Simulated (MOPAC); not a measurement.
**C7H16 (2,2-dimethylpentane) at PM7**

Aim: the adiabatic ionisation energy of C7H16 (2,2-dimethylpentane) at PM7, from 2 runs. 

The calculation is run with MOPAC 23.2.5.

13 further runs of the same task are left out: 2 that didn't finish, 11 set aside as unsound or not needed.

### 1 Starting point

C7H16: 23 atoms, total charge 0, spin state singlet. SMILES: `CCCC(C)(C)C`. All atoms were displaced at random from a relaxed shape. This is a higher conformer, about 10 kJ/mol above the lowest found by a separate search. The run starts from this shape.

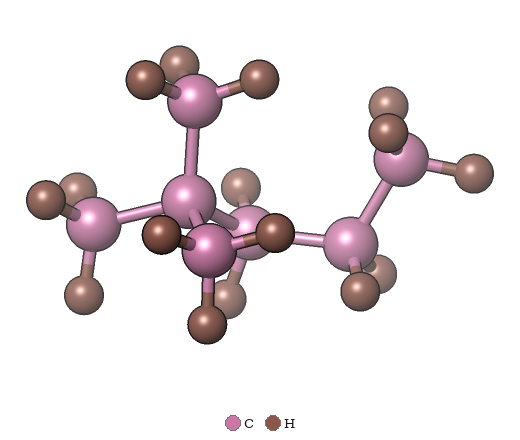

The structure, seen from a chosen angle (carbon pink, hydrogen brown).

### 2 A geometry optimisation at PM7

File mol.mop:

```
PM7 CYCLES=300 PRECISE DISP BONDS SINGLET GNORM=0.05 AUX(PRECISION=9) THREADS=1


C      1.910136    -1.561983     0.313618
C      0.510051    -1.805176    -0.231458
C     -0.159990    -0.589665    -0.908237
C     -0.516658     0.647848    -0.049285
C     -1.173154     0.241652     1.261591
C     -1.532897     1.460786    -0.841803
C      0.699835     1.521865     0.218530
H      2.365809    -2.547945     0.565578
H      2.569223    -1.093536    -0.410130
H      1.936557    -0.973596     1.195753
H      0.545635    -2.578197    -1.013432
H     -0.123590    -2.170188     0.567876
H     -1.100461    -0.985471    -1.348281
H      0.460472    -0.260271    -1.746627
H     -0.463502    -0.292338     1.882164
H     -2.050403    -0.432332     1.074858
H     -1.527004     1.095438     1.788418
H     -2.443515     0.907784    -1.037804
H     -1.787204     2.390383    -0.313668
H     -1.108388     1.731116    -1.839208
H      0.394569     2.442441     0.739908
H      1.163150     1.832009    -0.689401
H      1.447905     1.042381     0.833786
```

Run with:

```sh
$ mopac mol.mop
```

mol.out:

```text
MOPAC v23.2.5
PM7 CALCULATION RESULTS
[...]
 *  GNORM      - EXIT WHEN GRADIENT NORM DROPS BELOW 0.050
[...]
           Empirical Formula: C7 H16  =    23 atoms
      MOLECULAR POINT GROUP   :   C1
[...]
 CYCLE:     1 TIME:   0.008 TIME LEFT:  2.00D  GRAD.:    70.733 HEAT: -38.77626
[...]
 CYCLE:   144 TIME:   0.000 TIME LEFT:  2.00D  GRAD.:     0.046 HEAT: -43.17309
[...]
     SCF FIELD WAS ACHIEVED
[...]
                              SUM =        -43.17309 KCAL/MOL = FINAL HEAT OF FORMATION
          TOTAL ENERGY            =      -1076.76644 EV
          ELECTRONIC ENERGY       =      -5803.95548 EV
          CORE-CORE REPULSION     =       4727.18904 EV
          COSMO AREA              =        162.23 SQUARE ANGSTROMS
          COSMO VOLUME            =        166.99 CUBIC ANGSTROMS
          GRADIENT NORM           =          0.04575          =       0.00954 PER ATOM
          IONIZATION POTENTIAL    =         10.823148 EV
          HOMO LUMO ENERGIES (EV) =        -10.823  4.080
          NO. OF FILLED LEVELS    =         22
          MOLECULAR WEIGHT        =        100.2034         POINT GROUP:  C1
[...]
                             CARTESIAN COORDINATES
   1    C        2.138954355    -1.585241672    -0.262927154
   2    C        0.650165161    -1.652482975     0.083357020
   3    C       -0.181566450    -0.660838851    -0.745933014
   4    C       -0.607998612     0.619198594     0.010937422
   5    C       -1.557526739     0.270648980     1.168392974
   6    C       -1.353813986     1.533430708    -0.981882905
   7    C        0.614267272     1.373003186     0.554426710
   8    H        2.723036887    -2.268229474     0.363035381
   9    H        2.318949533    -1.858910686    -1.308217825
  10    H        2.538064990    -0.575717343    -0.113513673
  11    H        0.279111248    -2.680861366    -0.089704248
  12    H        0.508737030    -1.468758616     1.164790183
  13    H       -1.091607042    -1.169748135    -1.116719180
[...]
              NET ATOMIC CHARGES AND DIPOLE CONTRIBUTIONS
  ATOM NO.   TYPE          CHARGE      No. of ELECS.   s-Pop       p-Pop
    1          C          -0.439868        4.4399     1.05311     3.38676
    2          C          -0.245699        4.2457     1.05467     3.19103
    3          C          -0.300043        4.3000     1.06735     3.23269
    4          C           0.129485        3.8705     1.05337     2.81714
    5          C          -0.465878        4.4659     1.05912     3.40676
    6          C          -0.471028        4.4710     1.06074     3.41029
    7          C          -0.463867        4.4639     1.05863     3.40524
    8          H           0.138196        0.8618     0.86180
    9          H           0.140646        0.8594     0.85935
   10          H           0.144279        0.8557     0.85572
   11          H           0.128928        0.8711     0.87107
   12          H           0.137093        0.8629     0.86291
[...]
 DIPOLE           X         Y         Z       TOTAL
 POINT-CHG.    -0.020    -0.006    -0.000     0.021
 HYBRID         0.027     0.064    -0.007     0.070
 SUM            0.006     0.058    -0.007     0.059
[...]
 * JOB ENDED NORMALLY *
[...]
```

Wall time 0.79 s (1 thread of Arm Neoverse V1, shared host).

The path in brief:

```csv
step,energy from the first frame kept (eV),largest force (eV/Å)
0,0.0000,1.1731
6,-0.1144,0.5511
12,-0.1344,0.1282
18,-0.1425,0.0673
24,-0.1439,0.0141
30,-0.1442,0.0170
36,-0.1447,0.0181
42,-0.1452,0.0117
48,-0.1454,0.0106
54,-0.1457,0.0106
60,-0.1460,0.0126
66,-0.1462,0.0100
72,-0.1473,0.0749
78,-0.1554,0.2013
84,-0.1723,0.0696
90,-0.1790,0.0526
96,-0.1844,0.0776
102,-0.1888,0.0344
108,-0.1897,0.0125
114,-0.1901,0.0104
120,-0.1905,0.0111
126,-0.1906,0.0053
132,-0.1906,0.0018
138,-0.1905,0.0155
143,-0.1907,0.0010
```

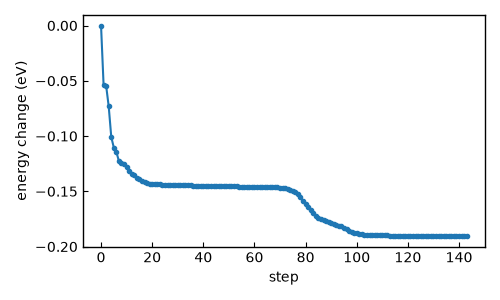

Energy along the run.

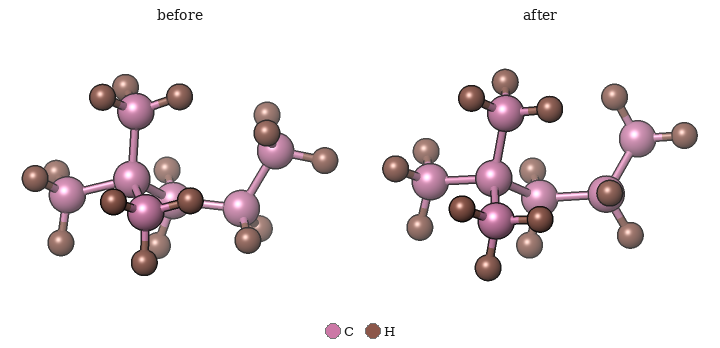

Before and after, at one scale.

After the run. Some bond lengths: C1–C2 1.530 Å, C2–C3 1.537 Å, C3–C4 1.547 Å, C4–C5 1.537 Å, C4–C6 1.542 Å, C4–C7 1.535 Å, C1–H8 1.095 Å, C1–H9 1.095 Å, C1–H10 1.096 Å, C2–H11 1.107 Å, C2–H12 1.106 Å, C3–H13 1.107 Å, C3–H14 1.106 Å, C5–H15 1.095 Å, C5–H16 1.095 Å, C5–H17 1.095 Å. Some angles: C1–C2–C3 112.1°, C2–C3–C4 114.8°, C3–C4–C5 110.6°, C3–C4–C6 108.0°, C3–C4–C7 111.1°, C5–C4–C6 108.7°, C5–C4–C7 109.7°, C6–C4–C7 108.8°, C1–C2–H11 109.4°, C1–C2–H12 109.8°.

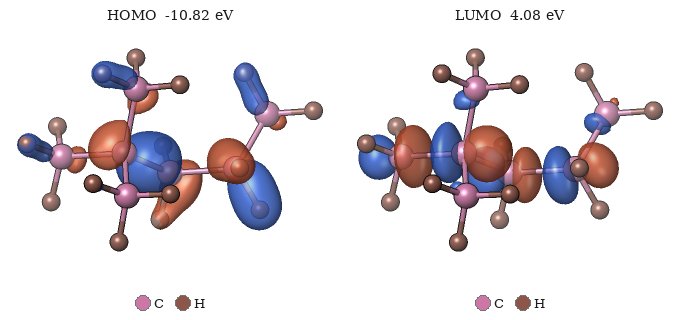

Frontier orbitals of this run, surfaces at ±0.2 Å^-3/2.

### 3 The doublet cation: a geometry optimisation at PM7

File c7h16.mop:

```
cycles=300 charge=1 disp doublet gnorm=0.05 pm7 aux(precision=9) threads=1
optimise of C7H16

C      2.138954 1    -1.585242 1    -0.262927 1
C      0.650165 1    -1.652483 1     0.083357 1
C     -0.181566 1    -0.660839 1    -0.745933 1
C     -0.607999 1     0.619199 1     0.010937 1
C     -1.557527 1     0.270649 1     1.168393 1
C     -1.353814 1     1.533431 1    -0.981883 1
C      0.614267 1     1.373003 1     0.554427 1
H      2.723037 1    -2.268229 1     0.363035 1
H      2.318950 1    -1.858911 1    -1.308218 1
H      2.538065 1    -0.575717 1    -0.113514 1
H      0.279111 1    -2.680861 1    -0.089704 1
H      0.508737 1    -1.468759 1     1.164790 1
H     -1.091607 1    -1.169748 1    -1.116719 1
H      0.380853 1    -0.371488 1    -1.653503 1
H     -1.064878 1    -0.355311 1     1.919194 1
H     -2.437311 1    -0.273850 1     0.811271 1
H     -1.909779 1     1.173996 1     1.676823 1
H     -2.234657 1     1.035689 1    -1.398642 1
H     -1.694821 1     2.451949 1    -0.493790 1
H     -0.709097 1     1.825080 1    -1.816643 1
H      0.320746 1     2.311762 1     1.034875 1
H      1.319201 1     1.615666 1    -0.247126 1
H      1.152981 1     0.777198 1     1.298747 1
```

Run with:

```sh
$ mopac c7h16.mop
```

c7h16.out, cut to the lines that bear on the results:

```text
MOPAC v23.2.5
PM7 CALCULATION RESULTS
[...]
 *  GNORM      - EXIT WHEN GRADIENT NORM DROPS BELOW 0.050
[...]
           Empirical Formula: C7 H16  =    23 atoms
      MOLECULAR POINT GROUP   :   C1
[...]
 CYCLE:     1 TIME:   0.016 TIME LEFT:  2.00D  GRAD.:   177.943 HEAT:  197.6915
[...]
 CYCLE:    87 TIME:   0.008 TIME LEFT:  2.00D  GRAD.:     0.050 HEAT:  167.9736
[...]
     SCF FIELD WAS ACHIEVED
[...]
                              SUM =        167.97360 KCAL/MOL = FINAL HEAT OF FORMATION
          TOTAL ENERGY            =      -1067.60122 EV
          ELECTRONIC ENERGY       =      -5686.30317 EV
          CORE-CORE REPULSION     =       4618.70195 EV
          COSMO AREA              =        163.56 SQUARE ANGSTROMS
          COSMO VOLUME            =        168.71 CUBIC ANGSTROMS
          GRADIENT NORM           =          0.04953          =       0.01033 PER ATOM
          IONIZATION POTENTIAL    =         13.949638 EV
          ALPHA SOMO LUMO (EV)    =        -13.950 -5.660
          BETA  SOMO LUMO (EV)    =        -15.981 -6.498
          NO. OF ALPHA ELECTRONS  =         22
          NO. OF BETA  ELECTRONS  =         21
          MOLECULAR WEIGHT        =        100.2034         POINT GROUP:  C1
[...]
                             CARTESIAN COORDINATES
[...]
              NET ATOMIC CHARGES AND DIPOLE CONTRIBUTIONS
  ATOM NO.   TYPE          CHARGE      No. of ELECS.   s-Pop       p-Pop
    1          C          -0.438701        4.4387     1.05175     3.38695
    2          C          -0.304268        4.3043     1.05135     3.25292
    3          C          -0.145518        4.1455     1.16377     2.98175
    4          C           0.421212        3.5788     1.14172     2.43707
    5          C          -0.543755        4.5438     1.06026     3.48350
    6          C          -0.546053        4.5461     1.06065     3.48540
    7          C          -0.542834        4.5428     1.06038     3.48245
    8          H           0.175456        0.8245     0.82454
    9          H           0.168259        0.8317     0.83174
   10          H           0.146036        0.8540     0.85396
   11          H           0.207708        0.7923     0.79229
   12          H           0.176455        0.8235     0.82355
[...]
                    (S**2)  =    0.752841
[...]
 * JOB ENDED NORMALLY *
[...]
```

Wall time 0.58 s (1 thread of Arm Neoverse V1, shared host).

The path in brief:

```csv
step,energy from the first frame kept (eV),largest force (eV/Å)
0,0.0000,5.1658
4,-1.0511,0.7698
8,-1.2045,0.8543
12,-1.2595,0.3711
16,-1.2729,0.1844
20,-1.2794,0.0832
24,-1.2830,0.0802
28,-1.2856,0.0521
32,-1.2865,0.0226
36,-1.2870,0.0169
40,-1.2877,0.0245
44,-1.2879,0.0112
48,-1.2881,0.0197
52,-1.2884,0.0111
56,-1.2885,0.0096
60,-1.2886,0.0050
64,-1.2886,0.0051
68,-1.2886,0.0022
72,-1.2886,0.0081
76,-1.2887,0.0019
80,-1.2887,0.0013
84,-1.2887,0.0015
86,-1.2887,0.0009
```

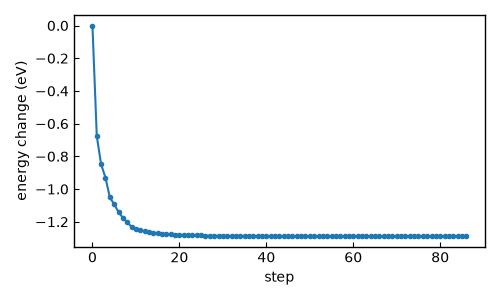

Energy along the run.

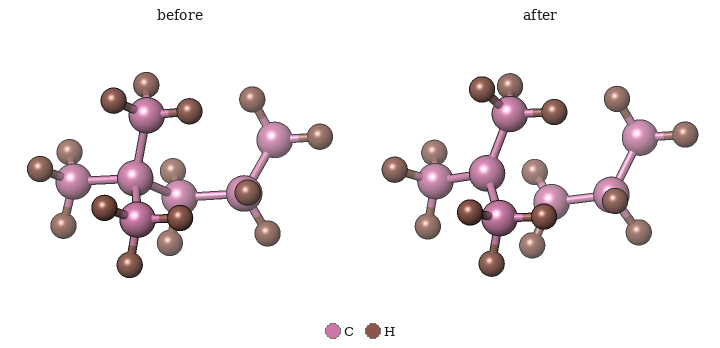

Before and after, at one scale.

After the run. Some bond lengths: C1–C2 1.525 Å, C2–C3 1.463 Å, C4–C5 1.471 Å, C4–C6 1.472 Å, C4–C7 1.469 Å, C1–H8 1.102 Å, C1–H9 1.100 Å, C1–H10 1.094 Å, C2–H11 1.131 Å, C2–H12 1.115 Å, C3–H13 1.083 Å, C3–H14 1.083 Å, C5–H15 1.105 Å, C5–H16 1.105 Å, C5–H17 1.118 Å, C6–H18 1.105 Å. Some angles: C1–C2–C3 114.1°, C5–C4–C6 118.4°, C5–C4–C7 118.8°, C6–C4–C7 118.5°, C1–C2–H11 108.8°, C1–C2–H12 110.5°, C3–C2–H11 108.4°, C3–C2–H12 112.7°, C2–C1–H8 111.3°, C2–C1–H9 111.9°. A long bond or contact: C3–C4 2.210 Å.

### 4 What came out

At PM7:

| quantity | value |
| --- | --- |
| run 1, PM7: total energy at the end | -39.57044 Eh |
| run 1, PM7: dipole moment | 0.06 D |
| run 1, PM7: HOMO energy | -10.82 eV |
| run 1, PM7: LUMO energy | 4.08 eV |
| run 1, PM7: HOMO–LUMO gap | 14.90 eV |
| run 1, PM7: dispersion energy | -8.25 kJ/mol |
| run 1, PM7: heat of formation | -43.2 kcal/mol |
| doublet cation: total energy at the end | -39.23362 Eh |
| doublet cation: HOMO energy (over α and β) | -13.95 eV |
| doublet cation: LUMO energy (over α and β) | -6.50 eV |
| doublet cation: dispersion energy | -9.12 kJ/mol |
| doublet cation: heat of formation | 168.0 kcal/mol |
| doublet cation: ⟨S²⟩ | 0.753 |
| adiabatic ionisation energy (to the doublet cation, no zero-point term) | 9.156 eV |

What this shows: The adiabatic ionisation energy (to the doublet cation, no zero-point term) is 9.16 eV (883 kJ/mol). The second species lost a bond as it relaxed, so this leads to another structure. The optimisation (run 1, PM7) took 143 steps and changed the energy by -0.191 eV. The optimisation (doublet cation) took 86 steps and changed the energy by -1.289 eV.
